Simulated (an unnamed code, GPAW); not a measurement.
# A 4-layer slab of Ru(0001): converging a work function

How do cutoff, mesh, smearing and the dipole layer change the work function of a 4-layer slab of Ru(0001)?

Main program and level: GPAW 26.7.0 and the unnamed code; unnamed-code plane waves; slab in vacuum with a dipole correction, relaxation, in the first sound run; inputs show where later runs differ.

### Step 1. Starting point

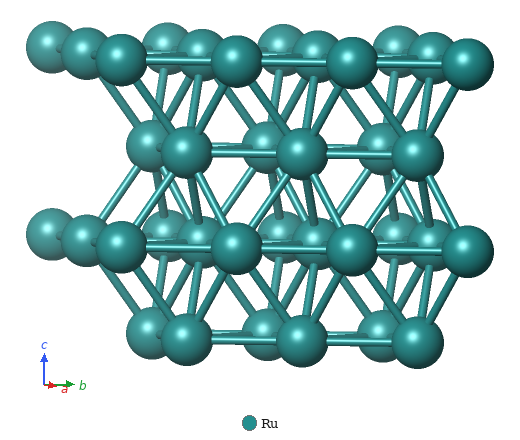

The cell as given, from the side, with the c axis up (ruthenium teal). 2×3×1 cells are drawn. Some periodic images of atoms are drawn too.

The cell holds 4 atoms: 4 Ru. Its edges and angles: a = 2.700 Å, b = 2.700 Å, c = 22.415 Å, α = 90.0°, β = 90.0°, γ = 60.0°. Vacuum lies along c.

### Step 2. Relaxing the atoms

Forces are removed first; all later runs use this geometry. The lowest 2 atoms are held at bulk positions and keep their forces.

input.yaml

```yaml
crystal:
  lattice:
    - [2.7, 0.0, 0.0]
    - [1.35, 2.3382685902, 0.0]
    - [0.0, 0.0, 22.4152]
  atoms:
    - { symbol: Ru, position: [0.6666666667, 0.6666666667, 0.3569006745] }
    - { symbol: Ru, position: [0.0, 0.0, 0.4523002248] }
    - { symbol: Ru, position: [0.6666666667, 0.6666666667, 0.5476997752] }
    - { symbol: Ru, position: [0.0, 0.0, 0.6430993255] }
kpoints:
  mp_grid: { grid: [13, 13, 1] }
hamiltonian:
  xc: pbe
scf:
  occupations: { method: fermi_dirac, width: 0.1 }
efield:
  axis: 3
  dipole_correction: true
  ramp_width: 0.05
relax:
  f_tol: 0.02
  max_steps: 60
  constraints: [{ sites: [0, 1] }]
output:
  write_potential: true
  write_density: true
  volumetric_format: npy
```

Launch:

```
$ dft run input.yaml --threads 4 --pin off --max-ram 8192MiB --backend cpu --events-out ev --progress --plain --runs-dir out
```

Numbers of over 12 decimals in the logs are rounded to 6 here.

What it wrote:

```text
Engine: dft, x86_64-unknown-linux-gnu
Pseudopotentials: kind: paw
Pseudopotential: Ru, paw, valence charge 16, recommended cutoff 420 eV (normal), Ru.paw
Functional definition: PBE
  parameter kappa = 0.804
  parameter beta = 0.066725
  exchange = pbe_x(kappa = kappa, mu = beta*pi^2/3)
  correlation = pbe_c(beta = beta)
Crystal: 4 atoms, lattice volume = 141.514 Å³
Basis set: ecut = 420 eV, 2805 PW (Γ), exchange–correlation on 40×40×300 points (8 copies of the dense FFT grid, shifted against one another)
Bands: 39, of which v1, the nominal top of the filled ones, is band 32 counted from 1 (31 counted from 0)
Symmetry: 6 space group operations
k-points: 21 of 169 (time reversal used)
Non-local potential: Ru, projectors of the file, l = 0: 3, l = 1: 2, l = 2: 2, l = 3: 1
PAW form: soft (Blöchl's): semilocal exchange-correlation on the pseudo side does not see the compensation charge
PAW one-centre angular grid: Ru, 590 points (default); XC on 64 Gauss nodes
Initial density: superposition of atomic densities (neutral atoms: chi_scale 0, normalization atom), corrected by the library's trained network
Initial wavefunctions: pseudopotential atomic-orbital guess
Functional: x = pbe(κ = 0.804, μ = 0.219515), c = pbe(β = 0.066725)
SCF iter   1: F=—  HF=-23512.718900 eV  |F-HF|=—  |Δ(HF+E_count)|=         —  Δρ=7.51e-3  dr2=2.92e-1  ethr=1.77e-3  p=0.000 e·Å  D=1.27e-13 V/Å  ΔV_dip=-0.00 eV  dr2_dipole=2.41e-6  V_vac-E_F(+/−)=4.74/4.74 eV  ⟨swp⟩=7.4  Hψ=3570  notcnv=0
efield: sawtooth ramp at fractional position 0.9750 (placed from the atoms, in the widest stretch of the axis that holds none; the zero of the levels goes with the place), width 0.0500; the density the first Hamiltonian is built on has a dipole p = 0.000 e·Å; the dipole correction subtracts the counter field D = 1.27e-13 V/Å, which shifts the + side's vacuum level by -0.00 eV against the − side's; the planar-averaged density in the ramp window peaks in size at 1.5e-5 e/Å³
preconditioner: auto → LDOS  [metal: Δε(μ)=0.017 eV  Ē_g=4.714 eV  σ=0.100 eV  W_gap=0.04  n_scr=16 (ndim 8)  ℏωp=17.7 eV  f_vac=0.553  D(μ)=4.86/eV (n_scr^D=16)  β→1.0]
SCF iter   2: F=—  HF=-23512.717559 eV  |F-HF|=—  |Δ(HF+E_count)|=   1.34e-3  Δρ=2.17e-3  dr2=1.01e-2  ethr=4.57e-4  p=0.000 e·Å  D=1.06e-5 V/Å  ΔV_dip=-0.00 eV  dr2_dipole=9.15e-7  V_vac-E_F(+/−)=4.99/4.99 eV  ⟨swp⟩=1.2  Hψ=1010  notcnv=0
SCF iter   3: F=—  HF=-23512.716633 eV  |F-HF|=—  |Δ(HF+E_count)|=   9.26e-4  Δρ=6.11e-4  dr2=7.27e-4  ethr=1.57e-5  p=0.000 e·Å  D=6.93e-6 V/Å  ΔV_dip=-0.00 eV  dr2_dipole=7.76e-8  V_vac-E_F(+/−)=5.04/5.04 eV  ⟨swp⟩=2.4  Hψ=1380  notcnv=0
SCF iter   4: F=—  HF=-23512.716590 eV  |F-HF|=—  |Δ(HF+E_count)|=   4.22e-5  Δρ=1.83e-4  dr2=1.95e-4  ethr=1.14e-6  p=0.000 e·Å  D=1.30e-6 V/Å  ΔV_dip=-0.00 eV  dr2_dipole=5.71e-8  V_vac-E_F(+/−)=5.06/5.06 eV  ⟨swp⟩=2.5  Hψ=1356  notcnv=0
SCF iter   5: F=—  HF=-23512.716567 eV  |F-HF|=—  |Δ(HF+E_count)|=   2.37e-5  Δρ=7.60e-5  dr2=1.80e-5  ethr=3.05e-7  p=0.000 e·Å  D=3.06e-6 V/Å  ΔV_dip=-0.00 eV  dr2_dipole=3.17e-9  V_vac-E_F(+/−)=5.07/5.07 eV  ⟨swp⟩=2.7  Hψ=1367  notcnv=0
SCF iter   6: F=-23512.716564 eV  HF=-23512.716564 eV  |F-HF|=4.46e-7  |Δ(HF+E_count)|=   2.36e-6  Δρ=3.05e-5  dr2=1.94e-6  ethr=1.56e-8  p=-0.000 e·Å  D=-4.49e-7 V/Å  ΔV_dip=0.00 eV  dr2_dipole=1.34e-10  V_vac-E_F(+/−)=5.08/5.08 eV  ⟨swp⟩=13.2  Hψ=7934  notcnv=0
SCF 1 converged in 6 iterations: F = -23512.716564 eV  dr2 = 1.94e-6
  greatest PAW one-centre occupation: 0.998 electrons in one spin orbital (limit 2), on the Ru atom at site 3 (counted from 0), in its partial waves of l = 0
relax step   1: F+E_penalty+E_count = -23512.71656401 eV  Δ(F+E_penalty+E_count) = +0.000e0 eV  max|allowed force component| = 5.686e-1 eV/Å  Δτ_max = 0.0000 Å  (6 SCF iters, dr2 threshold 1.00e-5 eV, accepted)
Initial density: handed on by an earlier stage of this run
Initial wavefunctions: those handed on with the density
iter 1 solved again at ethr=3.17e-4 eV; its pass at ethr=3.10e-3 eV (dr2=2.03e-1 eV) is discarded
SCF iter   1: F=—  HF=-23512.734658 eV  |F-HF|=—  |Δ(HF+E_count)|=         —  Δρ=4.73e-3  dr2=1.80e-1  ethr=3.17e-4  p=-0.000 e·Å  D=-3.11e-7 V/Å  ΔV_dip=0.00 eV  dr2_dipole=6.30e-2  V_vac-E_F(+/−)=5.06/5.06 eV  ⟨swp⟩=1.4  Hψ=2495  notcnv=0
efield: sawtooth ramp at fractional position 0.9750 (handed on by an earlier solve), width 0.0500; the density the first Hamiltonian is built on has a dipole p = -0.000 e·Å; the dipole correction subtracts the counter field D = -3.11e-7 V/Å, which shifts the + side's vacuum level by +0.00 eV against the − side's; the planar-averaged density in the ramp window peaks in size at 1.8e-6 e/Å³
preconditioner: auto → LDOS  [metal: Δε(μ)=0.006 eV  Ē_g=4.781 eV  σ=0.100 eV  W_gap=0.01  n_scr=16 (ndim 8)  ℏωp=17.7 eV  f_vac=0.553  D(μ)=4.90/eV (n_scr^D=16)  β→1.0]
SCF iter   2: F=—  HF=-23512.731273 eV  |F-HF|=—  |Δ(HF+E_count)|=   3.39e-3  Δρ=1.63e-3  dr2=8.93e-3  ethr=2.82e-4  p=0.001 e·Å  D=1.55e-3 V/Å  ΔV_dip=-0.03 eV  dr2_dipole=9.82e-4  V_vac-E_F(+/−)=5.02/5.06 eV  ⟨swp⟩=2.0  Hψ=996  notcnv=0
SCF iter   3: F=—  HF=-23512.731466 eV  |F-HF|=—  |Δ(HF+E_count)|=   1.93e-4  Δρ=1.70e-3  dr2=9.75e-3  ethr=1.39e-5  p=0.002 e·Å  D=2.03e-3 V/Å  ΔV_dip=-0.05 eV  dr2_dipole=1.41e-4  V_vac-E_F(+/−)=5.02/5.07 eV  ⟨swp⟩=2.9  Hψ=1707  notcnv=0
SCF iter   4: F=—  HF=-23512.729058 eV  |F-HF|=—  |Δ(HF+E_count)|=   2.41e-3  Δρ=2.84e-4  dr2=2.32e-4  ethr=1.39e-5  p=0.002 e·Å  D=1.97e-3 V/Å  ΔV_dip=-0.04 eV  dr2_dipole=2.15e-5  V_vac-E_F(+/−)=5.02/5.06 eV  ⟨swp⟩=2.5  Hψ=1359  notcnv=0
SCF iter   5: F=-23512.729016 eV  HF=-23512.729021 eV  |F-HF|=5.16e-6  |Δ(HF+E_count)|=   3.73e-5  Δρ=6.99e-5  dr2=1.43e-5  ethr=3.16e-8  p=0.001 e·Å  D=1.90e-3 V/Å  ΔV_dip=-0.04 eV  dr2_dipole=2.69e-7  V_vac-E_F(+/−)=5.02/5.06 eV  ⟨swp⟩=12.2  Hψ=9053  notcnv=0
SCF 2 converged in 5 iterations: F = -23512.729016 eV  dr2 = 1.43e-5
relax step   2: F+E_penalty+E_count = -23512.72901559 eV  Δ(F+E_penalty+E_count) = -1.245e-2 eV  max|allowed force component| = 2.628e-1 eV/Å  Δτ_max = 0.0690 Å  (5 SCF iters, dr2 threshold 2.02e-5 eV, accepted)
SCF iter   1: F=—  HF=-23512.733591 eV  |F-HF|=—  |Δ(HF+E_count)|=         —  Δρ=2.45e-3  dr2=4.56e-2  ethr=5.92e-4  p=0.001 e·Å  D=1.90e-3 V/Å  ΔV_dip=-0.04 eV  dr2_dipole=1.37e-2  V_vac-E_F(+/−)=5.02/5.06 eV  ⟨swp⟩=2.4  Hψ=1352  notcnv=0
efield: sawtooth ramp at fractional position 0.9750 (handed on by an earlier solve), width 0.0500; the density the first Hamiltonian is built on has a dipole p = 0.001 e·Å; the dipole correction subtracts the counter field D = 1.90e-3 V/Å, which shifts the + side's vacuum level by -0.04 eV against the − side's; the planar-averaged density in the ramp window peaks in size at 2.3e-6 e/Å³
preconditioner: auto → LDOS  [metal: Δε(μ)=0.016 eV  Ē_g=4.749 eV  σ=0.100 eV  W_gap=0.04  n_scr=16 (ndim 8)  ℏωp=17.7 eV  f_vac=0.553  D(μ)=4.94/eV (n_scr^D=16)  β→1.0]
SCF iter   2: F=—  HF=-23512.732799 eV  |F-HF|=—  |Δ(HF+E_count)|=   7.93e-4  Δρ=7.83e-4  dr2=2.39e-3  ethr=7.13e-5  p=0.001 e·Å  D=1.84e-3 V/Å  ΔV_dip=-0.04 eV  dr2_dipole=6.69e-4  V_vac-E_F(+/−)=5.02/5.06 eV  ⟨swp⟩=1.2  Hψ=998  notcnv=0
SCF iter   3: F=—  HF=-23512.732651 eV  |F-HF|=—  |Δ(HF+E_count)|=   1.48e-4  Δρ=7.43e-4  dr2=1.48e-3  ethr=3.73e-6  p=0.001 e·Å  D=1.20e-3 V/Å  ΔV_dip=-0.03 eV  dr2_dipole=1.20e-4  V_vac-E_F(+/−)=5.03/5.06 eV  ⟨swp⟩=3.0  Hψ=1736  notcnv=0
SCF iter   4: F=—  HF=-23512.732355 eV  |F-HF|=—  |Δ(HF+E_count)|=   2.96e-4  Δρ=2.72e-4  dr2=2.00e-4  ethr=2.31e-6  p=0.001 e·Å  D=1.25e-3 V/Å  ΔV_dip=-0.03 eV  dr2_dipole=3.93e-5  V_vac-E_F(+/−)=5.03/5.06 eV  ⟨swp⟩=2.0  Hψ=1136  notcnv=0
SCF iter   5: F=—  HF=-23512.732327 eV  |F-HF|=—  |Δ(HF+E_count)|=   2.82e-5  Δρ=5.30e-5  dr2=9.82e-6  ethr=3.13e-7  p=0.001 e·Å  D=1.35e-3 V/Å  ΔV_dip=-0.03 eV  dr2_dipole=1.16e-6  V_vac-E_F(+/−)=5.03/5.06 eV  ⟨swp⟩=2.3  Hψ=1374  notcnv=0
SCF iter   6: F=-23512.732326 eV  HF=-23512.732326 eV  |F-HF|=2.65e-8  |Δ(HF+E_count)|=   8.97e-7  Δρ=1.31e-5  dr2=3.59e-7  ethr=6.74e-9  p=0.001 e·Å  D=1.37e-3 V/Å  ΔV_dip=-0.03 eV  dr2_dipole=4.65e-9  V_vac-E_F(+/−)=5.03/5.06 eV  ⟨swp⟩=13.0  Hψ=7762  notcnv=0
SCF 3 converged in 6 iterations: F = -23512.732326 eV  dr2 = 3.59e-7
relax step   3: F+E_penalty+E_count = -23512.73232602 eV  Δ(F+E_penalty+E_count) = -3.310e-3 eV  max|allowed force component| = 1.745e-2 eV/Å  Δτ_max = 0.0312 Å  (6 SCF iters, dr2 threshold 4.32e-6 eV, accepted)
iter 1 solved again at ethr=5.61e-10 eV; its pass at ethr=3.10e-3 eV (dr2=3.59e-7 eV) is discarded
SCF iter   1: F=—  HF=-23512.732324 eV  |F-HF|=—  |Δ(HF+E_count)|=         —  Δρ=1.30e-5  dr2=3.59e-7  ethr=5.61e-10  p=0.001 e·Å  D=1.37e-3 V/Å  ΔV_dip=-0.03 eV  dr2_dipole=6.76e-9  V_vac-E_F(+/−)=5.03/5.06 eV  ⟨swp⟩=1.0  Hψ=2142  notcnv=0
efield: sawtooth ramp at fractional position 0.9750 (handed on by an earlier solve), width 0.0500; the density the first Hamiltonian is built on has a dipole p = 0.001 e·Å; the dipole correction subtracts the counter field D = 1.37e-3 V/Å, which shifts the + side's vacuum level by -0.03 eV against the − side's; the planar-averaged density in the ramp window peaks in size at 1.3e-6 e/Å³
preconditioner: auto → LDOS  [metal: Δε(μ)=0.023 eV  Ē_g=4.749 eV  σ=0.100 eV  W_gap=0.06  n_scr=16 (ndim 8)  ℏωp=17.7 eV  f_vac=0.553  D(μ)=4.95/eV (n_scr^D=16)  β→1.0]
SCF iter   2: F=—  HF=-23512.732326 eV  |F-HF|=—  |Δ(HF+E_count)|=   2.73e-6  Δρ=1.31e-5  dr2=4.66e-7  ethr=5.61e-10  p=0.001 e·Å  D=1.37e-3 V/Å  ΔV_dip=-0.03 eV  dr2_dipole=3.16e-9  V_vac-E_F(+/−)=5.03/5.06 eV  ⟨swp⟩=2.1  Hψ=1494  notcnv=0
SCF iter   3: F=-23512.732326 eV  HF=-23512.732326 eV  |F-HF|=6.41e-9  |Δ(HF+E_count)|=   6.62e-8  Δρ=2.84e-6  dr2=1.98e-8  ethr=1.56e-10  p=0.001 e·Å  D=1.37e-3 V/Å  ΔV_dip=-0.03 eV  dr2_dipole=4.33e-11  V_vac-E_F(+/−)=5.03/5.06 eV  ⟨swp⟩=9.6  Hψ=7253  notcnv=0
SCF 4 converged in 3 iterations: F = -23512.732326 eV  dr2 = 1.98e-8
relax step   4: F+E_penalty+E_count = -23512.73232622 eV  Δ(F+E_penalty+E_count) = -2.014e-7 eV  max|allowed force component| = 1.751e-2 eV/Å  Δτ_max = 0.0000 Å  (3 SCF iters, accepted)
NSCF: frozen V_eff on 21 k-points
the band table was solved once a step of the walk had ended and its energy, with any forces and stress, was formed, with the checks that follow a solve (3498 applications of the Hamiltonian). They found nothing against the state; the energy, forces and stress were not computed again (output.eigenvalues in the input reference)
WARN: The input density's exchange-correlation potential varies sharply where the density is thin. Do not read a vacuum level from v_tot or v_xc, or from such a field of the output density. On a cell that repeats whose density bears no net charge and no dipole along the vacuum's axis use v_es (v_loc + v_h of the components); under efield.dipole_correction with no amplitude use v_es + v_field, which holds any external [...]
SCF converged after 3 iterations
Free energy (F): -23512.732326 eV
Harris-Foulkes:  -23512.732326 eV  (|F-HF|=6.41e-9)
Internal energy: -23512.571375 eV  (E = F + TS)
E sigma→0 (E₀):  -23512.651850 eV
Entropy (-TS):   -0.160952 eV (-40.238 meV/atom)
Fermi energy:    5.986398 eV
Dipole field:    D = 0.001363 V/Å  (p = 0.001066 e·Å, saw-weighted, corrected)
Work function:   Φ+ = 5.0300 eV   Φ− = 5.0605 eV
Levels:          The Fermi level and band energies are counted from a zero that moves with the ramp; work functions are not
--- Per-component energies (eV) ---
  E_band       = -1323.938798
  E_kinetic    = 2053.724760
  E_local      = -91421.588457  (includes V_loc(G=0)·N_el)
  E_nonlocal   = 1374.271147
  E_hartree    = 44255.167468
  E_xc         = -759.273471
  E_vxc        = -952.834194  (∫ρ·V_xc dr)
  E_paw        = -13843.630734  (= ΣΔE_a)
  E_vpaw       = -887.854418  (= ΣTr[D̂ρ^β])
  E_aug_tail   = -0.000770  (compensation charges beyond the density's cutoff)
  E_efield     = 0.000001  (sawtooth field / dipole correction)
  E_vefield    = 0.000366  (∫n·V_field dr)
  E_ewald      = 34828.758681
  E_smearing   = -0.160952  (= −TS)
  E_closure    = 0.000000  (closes the sum)
  Σ components = -23512.732326   (vs F -23512.732326, Δ=0.00e0)
--- Forces (eV/Å), atoms counted from 1 ---
  atom   1  Ru     0.00000000     0.00000000     0.52200650
  atom   2  Ru    -0.00000000     0.00000000    -0.50534497
  atom   3  Ru     0.00000000    -0.00000000    -0.01750667
  atom   4  Ru    -0.00000000     0.00000000     0.00084236
  max |Σ_I F_I| component: 2.78e-6 eV/Å
--- Band table (eV; the first three rows and the last of 21) ---
  k-point 0: bands = [... 28 lower, 4.0084, 4.0084, 4.2109, 5.1707, 5.1707, 6.0759, 6.1460, 6.1460, ... 3 higher]
  k-point 1: bands = [... 28 lower, 4.0109, 4.1512, 4.2744, 5.0263, 5.1182, 5.6478, 5.9252, 6.0952, ... 3 higher]
  k-point 2: bands = [... 28 lower, 4.1476, 4.3268, 4.5665, 4.5948, 5.0439, 5.1689, 5.7033, 6.0046, ... 3 higher]
  k-point 20: bands = [... 28 lower, 4.0800, 4.7395, 5.3716, 6.5453, 6.5774, 6.7548, 7.1464, 7.3293, ... 3 higher]
--- Relaxed structure (4 steps of the walk, 4 accepted, 0 SCFs on fresh bases) ---
  F+E_penalty+E_count = -23512.73232622 eV   max|allowed force component| = 1.751e-2 eV/Å
  atoms:
    - { symbol: Ru, position: [0.666667, 0.666667, 0.3569006745] }
    - { symbol: Ru, position: [0.0, 0.0, 0.452300] }
    - { symbol: Ru, position: [0.666667, 0.666667, 0.548639] }
    - { symbol: Ru, position: [-1.0356524111189972e-18, 0, 0.641414] }
```

Run time: 6.8 s. Hardware: 4 threads of Intel Xeon Platinum 8559C (Emerald Rapids), shared host; peak memory 0.53 GiB; 21 s of CPU time.

Relaxation path:

```
step  energy less that of the first step (eV)  largest force component (eV/Å)
   1                                   0.0000                          0.5686
   2                                  -0.0125                          0.2628
   3                                  -0.0158                          0.0175
   4                                  -0.0158                          0.0175
```

The run keeps the 6 symmetry operations that it works with, so distortions that break them were not tested.

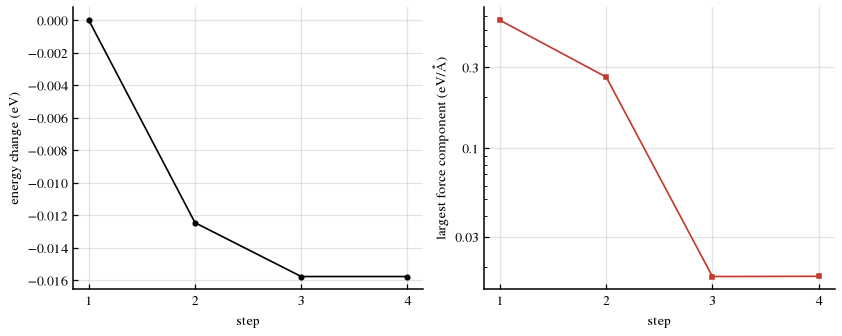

Energy and largest force along the relaxation.

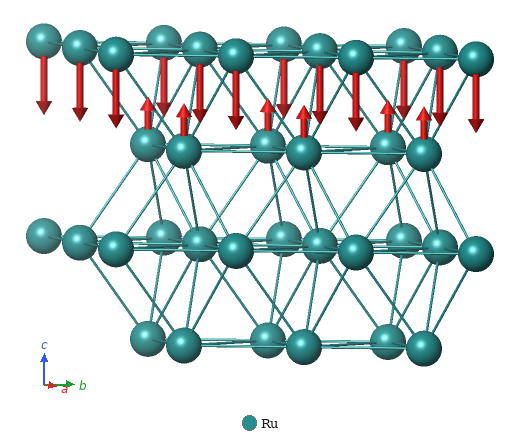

Displacements in the relaxation, exaggerated; the longest in the cell stands for 0.04 Å. 2×3×1 cells are drawn. Some periodic images of atoms are drawn too.

The atoms that moved most (Å):

```
atom     dx     dy      dz  length
 Ru4  0.000  0.000  -0.038   0.038
 Ru3  0.000  0.000   0.021   0.021
```

Final coordinates:

```cif
data_structure
_symmetry_space_group_name_H-M 'P 1'
_symmetry_Int_Tables_number 1
_cell_length_a 2.7000
_cell_length_b 2.7000
_cell_length_c 22.4152
_cell_angle_alpha 90.000
_cell_angle_beta 90.000
_cell_angle_gamma 60.000
_cell_volume 141.51
loop_
_atom_site_label
_atom_site_type_symbol
_atom_site_fract_x
_atom_site_fract_y
_atom_site_fract_z
_atom_site_occupancy
Ru1 Ru 0.66667 0.66667 0.35690 1
Ru2 Ru 0.00000 0.00000 0.45230 1
Ru3 Ru 0.66667 0.66667 0.54864 1
Ru4 Ru 0.00000 0.00000 0.64141 1
```

This step gave:

* free energy: -23512.7323 eV
* smearing term TS: 0.1610 eV
* symmetry operations: 6
* upper work function: 5.030 eV
* lower work function: 5.060 eV
* dipole along the normal: 0.001066 e·Å
* dipole field: 0.001363 V/Å
* vacuum level above: 11.02 eV
* vacuum level below: 11.05 eV

The electrostatic potential energy of an electron (with the applied field's), less the Fermi level, planar mean oscillates, so the rows of the table below give means over windows of 2 Å about each position, cut where the curve ends. Its maxima inside the range that stand out by 2 % of the span (Å: eV): 9.1: -1.91, 11.2: -1.85, 13.3: -2.57. Its minima: 8.1: -28.2, 10.2: -28.8, 12.3: -28.8, 14.3: -28.5.

Electrostatic potential energy of an electron (with the applied field's), less the Fermi level, planar mean against z; means over each step:

```
z (Å)  electrostatic potential energy of an electron (with the applied field's), less the Fermi level, planar mean (eV)
    0                                                                                                              5.06
    2                                                                                                              5.06
    4                                                                                                              5.05
    6                                                                                                              4.04
    8                                                                                                             -15.2
   10                                                                                                             -15.6
   12                                                                                                             -15.5
   14                                                                                                             -15.2
   16                                                                                                              2.18
   18                                                                                                              5.01
   20                                                                                                              5.03
   22                                                                                                              5.03
```

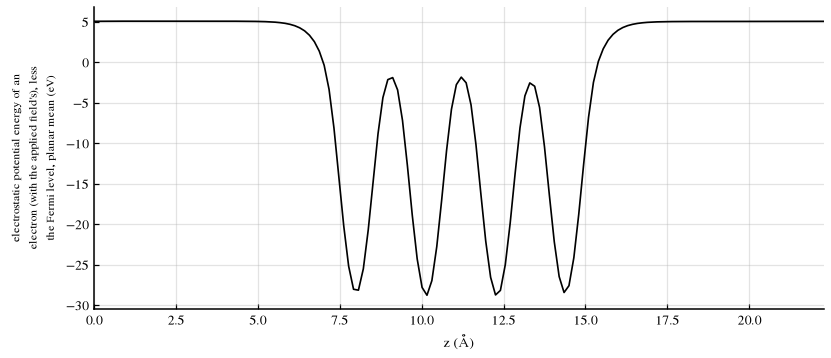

Electrostatic potential energy of an electron (with the applied field's), less the Fermi level, planar mean against z.

The valence density, planar mean oscillates, so the rows of the table below give means over windows of 2.09 Å about each position, cut where the curve ends. Its maxima inside the range that stand out by 2 % of the span (Å: e/Å³): 8.1: 2.18, 10.2: 2.22, 12.3: 2.21, 14.3: 2.20. Its minima: 9.1: 0.377, 11.2: 0.362, 13.3: 0.408.

Valence density, planar mean against z; means over each step:

```
z (Å)  valence density, planar mean (e/Å³)
 3.13                               2.8e-5
 5.22                              0.00542
 7.31                                0.943
 9.40                                 1.17
11.49                                 1.15
13.58                                 1.22
15.67                                0.354
17.77                              0.00118
19.85                               6.1e-6
```

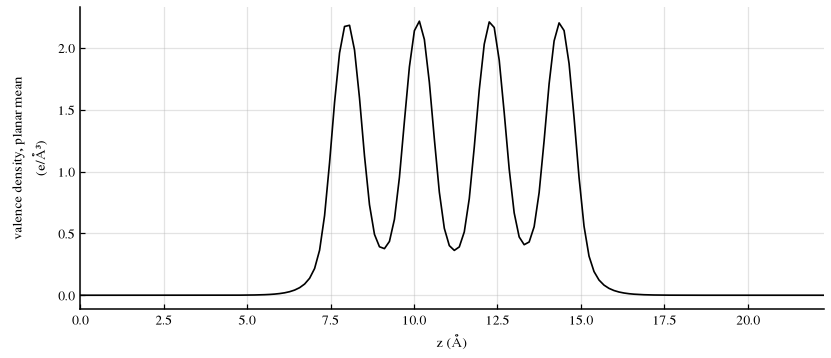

Valence density, planar mean against z.

The relaxation lowered the energy of the cell by 0.0158 eV.

[end of part 1 of 3]

[Logs are printed without paths, hosts, clocks, repeated set-up lines and the standing remarks that a program may print on its own settings, such as how far it seeks lower states.]

[Hosts, paths, dates, database ids (printed as entryN), source tags and the programs' standing remarks are cut or masked in the printed files.]
